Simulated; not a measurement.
# Work function of Pt(111) under C

PBE in the unnamed code; the work function is that of the covered face.

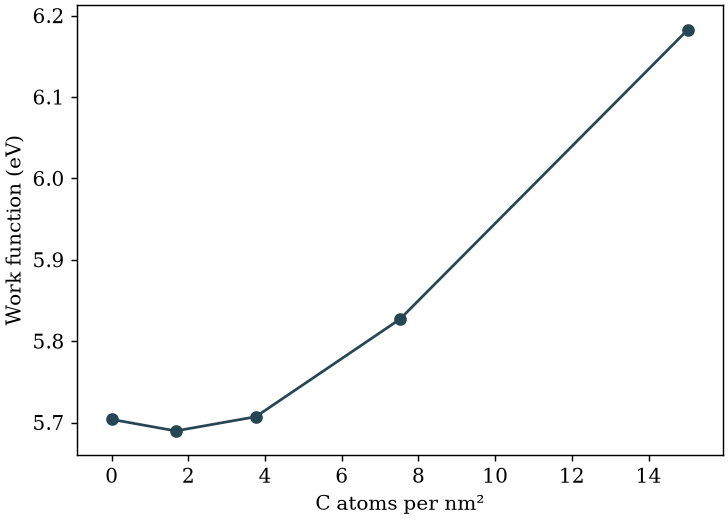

The clean face has 5.70 eV. With C the work function rises to 6.18 eV at 15.0 per nm², the densest layer that was run. C was placed in fcc hollows in every run. Whether layers this dense form on the real surface, or with other sites, isn't tested.

| C per nm² | work function (eV) |
| --- | --- |
| 0.00 | 5.70 |
| 1.67 | 5.69 |
| 3.76 | 5.71 |
| 7.51 | 5.83 |
| 15.03 | 6.18 |

Unless a measurement is named, the values are calculated.

Measured cost of this study's runs, whether or not they are used above (unnamed code, PBE, cutoff 420 eV), all on 4 threads of Arm Neoverse V1, shared host:

| run | formula | atoms | k-mesh | wall time |
| --- | --- | --- | --- | --- |
| relaxation of atoms | Pt | 4 | 12×12×1 | 18 s |
| relaxation of atoms | Pt36C | 37 | 4×4×1 | 17 min |
| relaxation of atoms and DOS | Pt16C | 17 | 6×6×1 | 2.7 min |
| relaxation of atoms and DOS | Pt8C | 18 | 6×6×1 | 9.2 min |
| relaxation of atoms | Pt4C | 5 | 12×12×1 | 26 s |
